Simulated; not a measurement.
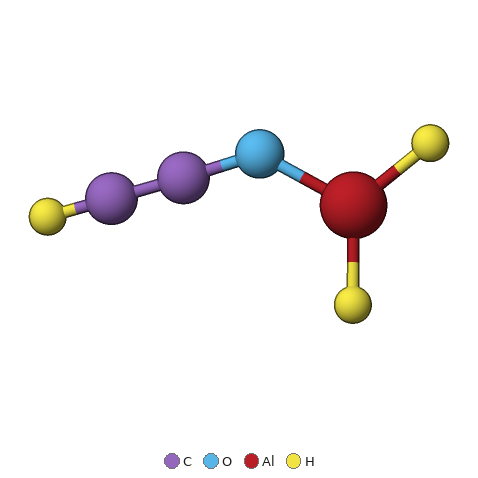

Rendered structure (ball-and-stick style). Every bond is drawn as one stick, whatever its order.

The computed structure is the end point of a PBE0-D4/def2-TZVP optimisation. No frequency run is at hand to confirm it as a minimum.

What is the molecular formula?

C2H3AlO, 7 atoms: 2 carbon, 3 hydrogen, 1 aluminium and 1 oxygen.

Which point group does it belong to?

Cs.

Name functional groups in it.

Among them: alkyne.

More results for the same structure follow; atom numbers are the same in all pictures, views and colours differ.

## Shape

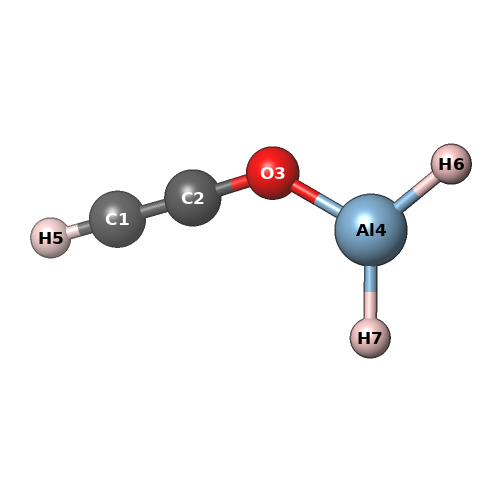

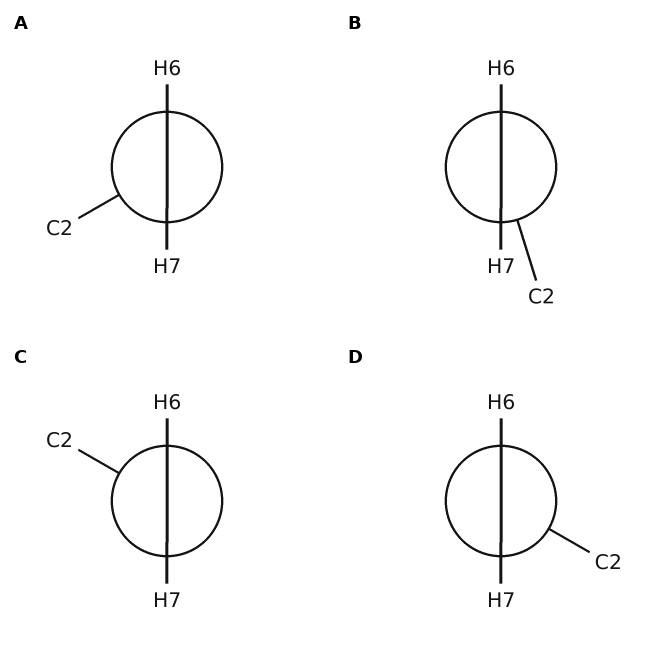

Distant atoms are faded towards the background colour. Bonds that would overlap in a projection are set slightly apart. No frequency run is at hand to confirm it as a minimum.

Which Newman projection shows the view along Al4–O3, with Al4 in front?

B. The torsion angle H6–Al4–O3–C2 is 180°, antiperiplanar (anti).

## Dipole moment

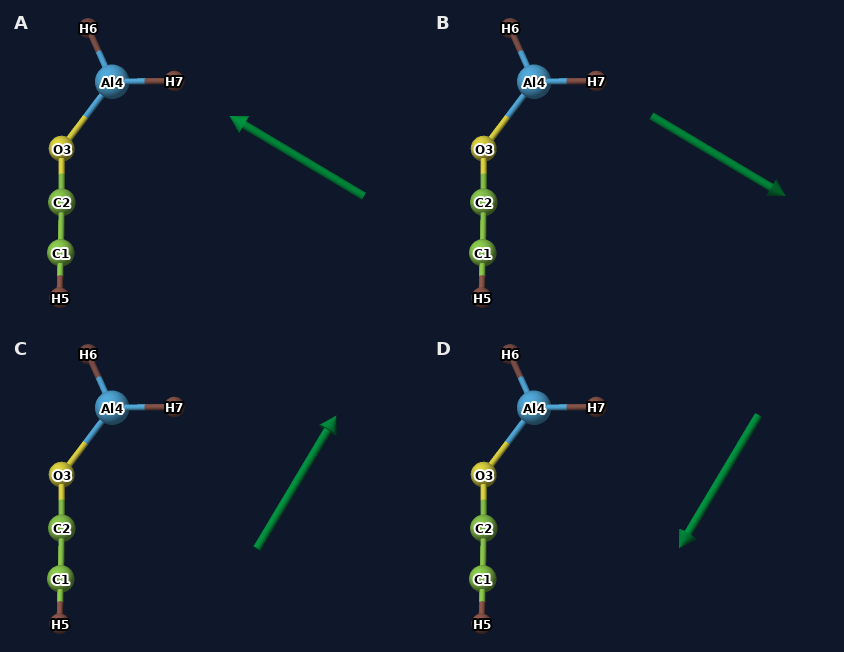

The same molecule four times, each with an arrow. No frequency run is at hand to confirm it as a minimum. Method: RKS PBE0-D4/def2-TZVP.

Which arrow points along the dipole moment, from the negative to the positive end?

C. The dipole moment is 1.96 D; it points from the side of H5 to the side of H6 (the outermost atoms at the two ends).

## Charges

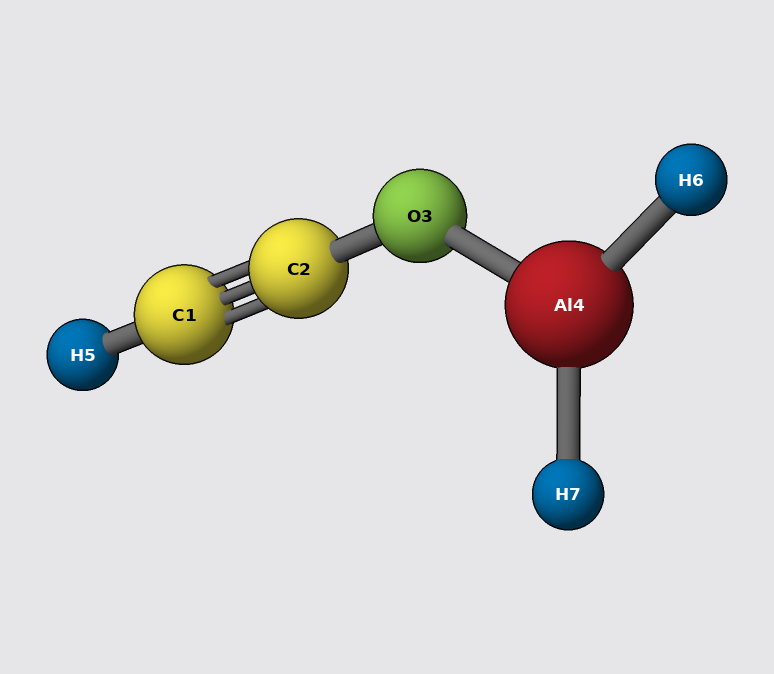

The questions are on Mulliken charges. No frequency run is at hand to confirm it as a minimum. Properties computed with RKS PBE0-D4/def2-TZVP.

List the Mulliken charges.

```csv
atom,value (e)
C1,−0.40
C2,0.25
O3,−0.31
Al4,0.43
H5,0.17
H6,−0.07
H7,−0.07
```

## Electronic properties

No frequency run is at hand to confirm it as a minimum. Properties computed with RKS B3LYP-D4/def2-TZVPP.

Estimate the dispersion correction.

−17.5 kJ/mol.

Mulliken values depend strongly on the basis set and can even reverse the polarity of a bond.

Wall-clock times with 7 atoms in the input: B3LYP-D4/def2-TZVPP, 3.2 s; PBE0-D4/def2-TZVP relaxation, 50 s. They ran on 2 threads of Arm Neoverse V1. Launch command: `dft run in.yaml --threads 2 --pin off --events-out ev --progress --plain --max-ram 4352MiB`. This isn't a like-for-like benchmark. The hosts were shared, so the times are rough. The program was a development build.
